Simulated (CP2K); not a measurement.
# C2H5AlN2 (SMILES C#[C][Al]([NH2])[NH2]) at PM3

What is the vertical singlet–triplet gap of C2H5AlN2 at PM3? 

Program for the calculation: CP2K 2026.2.

6 further runs of the same task are left out: 5 that didn't finish, 1 set aside as unsound or not needed. Runs told in other sessions of the task aren't counted.

## 1. The system as given

C2H5AlN2: 10 atoms, total charge 0, spin state singlet. SMILES: `C#[C][Al]([NH2])[NH2]`. Geometry: relaxed at PBE0-D4/def2-TZVP.

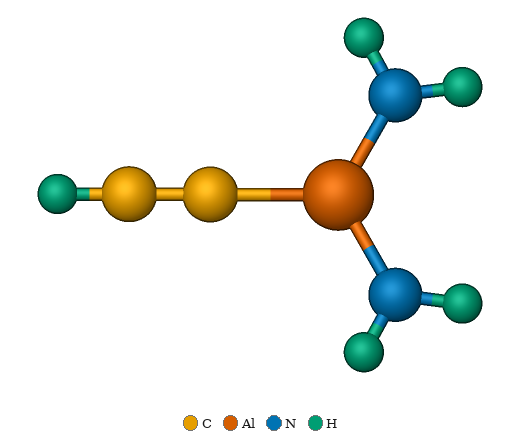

Viewed from a chosen angle; carbon amber, aluminium orange, nitrogen blue, hydrogen teal.

## 2. The energy at PM3

molecule.inp reads:

```
&GLOBAL
  PROJECT molecule
  RUN_TYPE ENERGY
  PRINT_LEVEL MEDIUM
&END GLOBAL

&FORCE_EVAL
  METHOD Quickstep
  &DFT
    CHARGE 0
    MULTIPLICITY 1
    &QS
      METHOD PM3
      EPS_DEFAULT 1.0E-10
      &SE
        &COULOMB
          CUTOFF [angstrom] 50
          RC_RANGE [angstrom] 0
        &END COULOMB
        &EXCHANGE
          CUTOFF [angstrom] 50
          RC_RANGE [angstrom] 0
        &END EXCHANGE
      &END SE
    &END QS
    &POISSON
      PERIODIC NONE
      POISSON_SOLVER ANALYTIC
    &END POISSON
    &SCF
      SCF_GUESS ATOMIC
      EPS_SCF 1.0E-07
      MAX_SCF 80
      ADDED_MOS 2
      &DIAGONALIZATION
        ALGORITHM STANDARD
      &END DIAGONALIZATION
      &MIXING
        METHOD DIRECT_P_MIXING
        ALPHA 0.4
      &END MIXING
    &END SCF
    &PRINT
      &MOMENTS
        PERIODIC F
        REFERENCE COM
        MAX_MOMENT 1
      &END MOMENTS
      &MO ON
        ENERGIES T
        OCCUPATION_NUMBERS T
        NDIGITS 6
        &EACH
          QS_SCF 0
        &END EACH
        ADD_LAST NUMERIC
      &END MO
      &HIRSHFELD OFF
      &END HIRSHFELD
    &END PRINT
  &END DFT
  &SUBSYS
    &CELL
      ABC [angstrom] 21.9 20.3 18
      PERIODIC NONE
    &END CELL
    &COORD
      C      8.902600    11.675150     9.664150
      C      9.924800    11.147650     9.288650
      Al    11.536400    10.316050     8.696650
      N     11.518300     8.592950     8.323850
      N     12.993100    11.296950     8.540950
      H      8.001600    12.140050     9.995050
      H     12.298100     8.043250     8.004950
      H     10.695900     8.018850     8.407150
      H     13.020700    12.281150     8.749550
      H     13.898400    10.977450     8.240550
    &END COORD
  &END SUBSYS
&END FORCE_EVAL
```

Started as:

```sh
$ OMP_NUM_THREADS=1 cp2k.psmp -i molecule.inp > molecule.out 2>&1
```

Log:

```text
CP2K| version string:                                       CP2K version 2026.2
 CP2K| Input file name                                              molecule.inp

 GLOBAL| Basis set file name                                           BASIS_SET
 GLOBAL| Potential file name                                           POTENTIAL
 GLOBAL| Coordinate file name                                      __STD_INPUT__
 GLOBAL| Method name                                                        CP2K
 GLOBAL| Project name                                                   molecule
 GLOBAL| Run type                                                         ENERGY
 GLOBAL| FFT library                                                       FFTW3
 GLOBAL| Diagonalization library                                       ScaLAPACK
 GLOBAL| Global print level                                               MEDIUM
 GLOBAL| Total number of message passing processes                             1
 GLOBAL| Number of threads for this process                                    1
 GLOBAL| CPU model name                                                  UNKNOWN

 CELL| Volume [angstrom^3]:                                          8002.260000
 CELL| Vector a [angstrom]:      21.900     0.000     0.000   |a| =    21.900000
 CELL| Vector b [angstrom]:       0.000    20.300     0.000   |b| =    20.300000
 CELL| Vector c [angstrom]:       0.000     0.000    18.000   |c| =    18.000000
 CELL| Angle (b,c), alpha [degree]:                                    90.000000
 CELL| Angle (a,c), beta  [degree]:                                    90.000000
 CELL| Angle (a,b), gamma [degree]:                                    90.000000
 CELL| Numerically orthorhombic:                                             YES
 CELL| Periodicity                                                          NONE

 GENERATE|  Preliminary Number of Bonds generated:                             0
 GENERATE|  Achieved consistency in connectivity generation.

                                   2008 - 2015

 SEMIEMPIRICAL|                             Coulomb Integral cutoff/taper values
 SEMIEMPIRICAL| Cutoff [a.u.]                                             94.486
 SEMIEMPIRICAL| Taper  [a.u.]                                             94.486
 SEMIEMPIRICAL| Range  [a.u.]                                              0.000

 SEMIEMPIRICAL|                            Exchange Integral cutoff/taper values
 SEMIEMPIRICAL| Cutoff [a.u.]                                             94.486
 SEMIEMPIRICAL| Taper  [a.u.]                                             94.486
 SEMIEMPIRICAL| Range  [a.u.]                                              0.000

 ATOMIC KIND INFORMATION

  1. Atomic kind: C                                     Number of atoms:       2

     Orbital Basis Set                                             Carbon_STO-6G

       Number of orbital shell sets:                                           2
       Number of orbital shells:                                               2
       Number of primitive Cartesian functions:                               12
       Number of Cartesian basis functions:                                    4
       Number of spherical basis functions:                                    4
       Norm type:                                                              2

     AE Potential information for                                         Carbon
       Gaussian exponent of the core charge distribution:               3.373250
       Electronic configuration (s p d ...):                       2   2   0   0

  2. Atomic kind: Al                                    Number of atoms:       1

     Orbital Basis Set                                          Aluminium_STO-6G

       Number of orbital shell sets:                                           2
       Number of orbital shells:                                               2
       Number of primitive Cartesian functions:                               12
       Number of Cartesian basis functions:                                    4
       Number of spherical basis functions:                                    4
       Norm type:                                                              2

     AE Potential information for                                      Aluminium
       Gaussian exponent of the core charge distribution:               1.436369
       Electronic configuration (s p d ...):                       2   1   0   0

  3. Atomic kind: N                                     Number of atoms:       2

     Orbital Basis Set                                           Nitrogen_STO-6G

       Number of orbital shell sets:                                           2
       Number of orbital shells:                                               2
       Number of primitive Cartesian functions:                               12
       Number of Cartesian basis functions:                                    4
       Number of spherical basis functions:                                    4
       Norm type:                                                              2

     AE Potential information for                                       Nitrogen
       Gaussian exponent of the core charge distribution:               3.555556
       Electronic configuration (s p d ...):                       2   3   0   0

  4. Atomic kind: H                                     Number of atoms:       5

     Orbital Basis Set                                           Hydrogen_STO-6G

       Number of orbital shell sets:                                           1
       Number of orbital shells:                                               1
       Number of primitive Cartesian functions:                                6
       Number of Cartesian basis functions:                                    1
       Number of spherical basis functions:                                    1
       Norm type:                                                              2

     AE Potential information for                                       Hydrogen
       Gaussian exponent of the core charge distribution:              12.500000
       Electronic configuration (s p d ...):                       1   0   0   0

 MOLECULE KIND INFORMATION

 All atoms are their own molecule, skipping detailed information

 TOTAL NUMBERS AND MAXIMUM NUMBERS

  Total number of            - Atomic kinds:                                   4
                             - Atoms:                                         10
                             - Shell sets:                                    15
                             - Shells:                                        15
                             - Primitive Cartesian functions:                 90
                             - Cartesian basis functions:                     25
                             - Spherical basis functions:                     25

  Maximum angular momentum of the orbital basis functions:                     1

 MODULE QUICKSTEP: ATOMIC COORDINATES IN ANGSTROM

   Atom Kind Element         X             Y             Z       Z(eff)     Mass
      1    1 C     6      8.902600     11.675150      9.664150   4.0000  12.0107
      2    1 C     6      9.924800     11.147650      9.288650   4.0000  12.0107
      3    2 Al   13     11.536400     10.316050      8.696650   3.0000  26.9815
      4    3 N     7     11.518300      8.592950      8.323850   5.0000  14.0067
      5    3 N     7     12.993100     11.296950      8.540950   5.0000  14.0067
      6    4 H     1      8.001600     12.140050      9.995050   1.0000   1.0079
      7    4 H     1     12.298100      8.043250      8.004950   1.0000   1.0079
      8    4 H     1     10.695900      8.018850      8.407150   1.0000   1.0079
      9    4 H     1     13.020700     12.281150      8.749550   1.0000   1.0079
     10    4 H     1     13.898400     10.977450      8.240550   1.0000   1.0079

 SCF PARAMETERS         Density guess:                                    ATOMIC
                        --------------------------------------------------------
                        max_scf:                                              80
                        max_scf_history:                                       0
                        max_diis:                                              4
                        --------------------------------------------------------
                        eps_scf:                                        1.00E-07
                        eps_scf_history:                                0.00E+00
                        eps_diis:                                       1.00E-01
                        eps_eigval:                                     1.00E-05
                        --------------------------------------------------------
                        level_shift [a.u.]:                             0.000000
                        added MOs                                         2    0
                        --------------------------------------------------------
                        Mixing method:                           DIRECT_P_MIXING
                        --------------------------------------------------------
                        No outer SCF

 PW_GRID| Information for grid number                                          1
 PW_GRID| Cutoff [a.u.]                                                      1.0
 PW_GRID| spherical cutoff:                                                   NO
 PW_GRID|   Bounds   1            -10       9                Points:          20
 PW_GRID|   Bounds   2             -9       8                Points:          18
 PW_GRID|   Bounds   3             -7       7                Points:          15
 PW_GRID| Volume element (a.u.^3)   10.00         Volume (a.u.^3)     54001.9279
 PW_GRID| Grid span                                                    FULLSPACE

 POISSON| Solver                                                        ANALYTIC
 POISSON| Periodicity                                                       NONE

 Extrapolation method: initial_guess

 Number of electrons:                                                         26
 Number of occupied orbitals:                                                 13
 Number of molecular orbitals:                                                15

 Number of orbital functions:                                                 25
 Number of independent orbital functions:                                     25

 SCF WAVEFUNCTION OPTIMIZATION

  Step     Update method      Time    Convergence         Total energy    Change
  ------------------------------------------------------------------------------
     1 P_Mix/Diag. 0.40E+00    0.0     0.86288223       -18.6367250458 -1.86E+01
     2 P_Mix/Diag. 0.40E+00    0.0     0.51010838       -20.7951878260 -2.16E+00
     3 P_Mix/Diag. 0.40E+00    0.0     0.30185459       -22.4024167460 -1.61E+00
     4 P_Mix/Diag. 0.40E+00    0.0     0.18153435       -23.4877689355 -1.09E+00
     5 P_Mix/Diag. 0.40E+00    0.0     0.10968914       -24.1853013805 -6.98E-01
     6 P_Mix/Diag. 0.40E+00    0.0     0.06643045       -24.6216180261 -4.36E-01
     7 DIIS/Diag.  0.39E-02    0.0     0.06128765       -24.8903544878 -2.69E-01
     8 DIIS/Diag.  0.15E-02    0.0     0.00640378       -25.3060101852 -4.16E-01
     9 DIIS/Diag.  0.13E-02    0.0     0.03352126       -25.3059955051  1.47E-05
    10 DIIS/Diag.  0.64E-02    0.0     0.03896813       -25.3053533169  6.42E-04
    11 DIIS/Diag.  0.11E-02    0.0     0.00510925       -25.3059930747 -6.40E-04
    12 DIIS/Diag.  0.98E-04    0.0     0.00046984       -25.3060279949 -3.49E-05
    13 DIIS/Diag.  0.39E-04    0.0     0.00018571       -25.3060280777 -8.28E-08
    14 DIIS/Diag.  0.15E-04    0.0     0.00009266       -25.3060280979 -2.02E-08
    15 DIIS/Diag.  0.74E-05    0.0     0.00005594       -25.3060281014 -3.48E-09
    16 DIIS/Diag.  0.11E-05    0.0     0.00000321       -25.3060281023 -8.58E-10
    17 DIIS/Diag.  0.35E-06    0.0     0.00000176       -25.3060281023 -1.84E-11
    18 DIIS/Diag.  0.73E-07    0.0     0.00000024       -25.3060281023 -2.84E-12
    19 DIIS/Diag.  0.44E-07    0.0     0.00000021       -25.3060281023 -7.82E-14
    20 DIIS/Diag.  0.32E-07    0.0     0.00000013       -25.3060281023  0.00E+00
    21 DIIS/Diag.  0.21E-07    0.0     0.00000007       -25.3060281023 -6.39E-14

  *** SCF run converged in    21 steps ***

  Core-core repulsion energy [eV]:                           1431.33570458854365
  Core Hamiltonian energy [eV]:                             -1063.46974534910987
  Two-electron integral energy [eV]:                        -2112.95600763206767
  Electronic energy [eV]:                                   -2119.94774916514370

  Total energy [eV]:                                         -688.61204457659994

  Atomic reference energy [eV]:                               689.28381642755028
  Heat of formation [kcal/mol]:                                15.49142812834443

 MO| EIGENVALUES AND OCCUPATION NUMBERS
 MO|
 MO|  Index      Eigenvalue [a.u.]        Eigenvalue [eV]             Occupation
 MO|      1              -1.096000             -29.823664               2.000000
 MO|      2              -1.017184             -27.678989               2.000000
 MO|      3              -1.014722             -27.611983               2.000000
 MO|      4              -0.653220             -17.775029               2.000000
 MO|      5              -0.581152             -15.813954               2.000000
 MO|      6              -0.564012             -15.347550               2.000000
 MO|      7              -0.507779             -13.817376               2.000000
 MO|      8              -0.471346             -12.825966               2.000000
 MO|      9              -0.464741             -12.646255               2.000000
 MO|     10              -0.412624             -11.228081               2.000000
 MO|     11              -0.385095             -10.478981               2.000000
 MO|     12              -0.368420             -10.025229               2.000000
 MO|     13              -0.322709              -8.781353               2.000000
 MO|     14              -0.038493              -1.047457               0.000000
 MO|     15               0.014964               0.407200               0.000000
 MO| Sum:                                                              26.000000
 MO| E(Fermi):           -0.322709 a.u.         -8.781353 eV
 MO| Band gap:            0.284215 a.u.          7.733896 eV

 POPULATION ANALYSIS

  # Atom   Element   Kind        Atomic population                    Net charge
       1      C         1                 4.236259                     -0.236259
       2      C         1                 4.365852                     -0.365852
       3      Al        2                 2.502612                      0.497388
       4      N         3                 5.108254                     -0.108254
       5      N         3                 5.108256                     -0.108256
       6      H         4                 0.816336                      0.183664
       7      H         4                 0.970123                      0.029877
       8      H         4                 0.961085                      0.038915
       9      H         4                 0.961092                      0.038908
      10      H         4                 0.970131                      0.029869
 # Total charge                          26.000000                     -0.000000

 SE_DIPOLE| Dipole type                                             non-periodic
 SE_DIPOLE| Moment [a.u.]          -0.82310801       0.42473095       0.30255249
 SE_DIPOLE| Moment [Debye]         -2.09213167       1.07955830       0.76901165
 SE_DIPOLE| Derivative [a.u.]       0.00000000       0.00000000       0.00000000

 ENERGY| Total FORCE_EVAL ( QS ) energy [hartree]            -25.306028102304182

 MEMORY| Estimated peak process memory [MiB]                                 138

 -------------------------------------------------------------------------------
 ----                             MULTIGRID INFO                            ----
 -------------------------------------------------------------------------------
 total grid count     :          1806              cutoff [a.u.]            1.00

 -------------------------------------------------------------------------------
 -                                                                             -
 -                                T I M I N G                                  -
 -                                                                             -
 -------------------------------------------------------------------------------
 SUBROUTINE                       CALLS  ASD         SELF TIME        TOTAL TIME
                                MAXIMUM       AVERAGE  MAXIMUM  AVERAGE  MAXIMUM
 CP2K                                 1  1.0    0.002    0.002    0.029    0.029
 qs_energies                          1  2.0    0.000    0.000    0.023    0.023
 scf_env_do_scf                       1  3.0    0.000    0.000    0.022    0.022
 scf_env_do_scf_inner_loop           21  4.0    0.001    0.001    0.022    0.022
 qs_scf_new_mos                      21  5.0    0.000    0.000    0.015    0.015
 calculate_dm_sparse                 21  6.0    0.000    0.000    0.009    0.009
 cp_dbcsr_plus_fm_fm_t               21  7.0    0.000    0.000    0.009    0.009
 dbcsr_multiply_generic              21  8.0    0.000    0.000    0.007    0.007
 qs_ks_update_qs_env                 21  5.0    0.000    0.000    0.005    0.005
 rebuild_ks_matrix                   21  6.0    0.000    0.000    0.005    0.005
 build_se_fock_matrix                21  7.0    0.000    0.000    0.005    0.005
 build_fock_matrix_coulomb           21  8.0    0.001    0.001    0.004    0.004
 make_m2s                            42  9.0    0.000    0.000    0.004    0.004
 qs_init_subsys                       1  2.0    0.000    0.000    0.003    0.003
 dbcsr_finalize                     370 10.2    0.001    0.001    0.002    0.002
 -------------------------------------------------------------------------------

 -------------------------------------------------------------------------------
```

Run time: 0.22 s. Hardware: 1 thread of Arm Neoverse V2, shared host.

(Continued in part 2 of 2.)
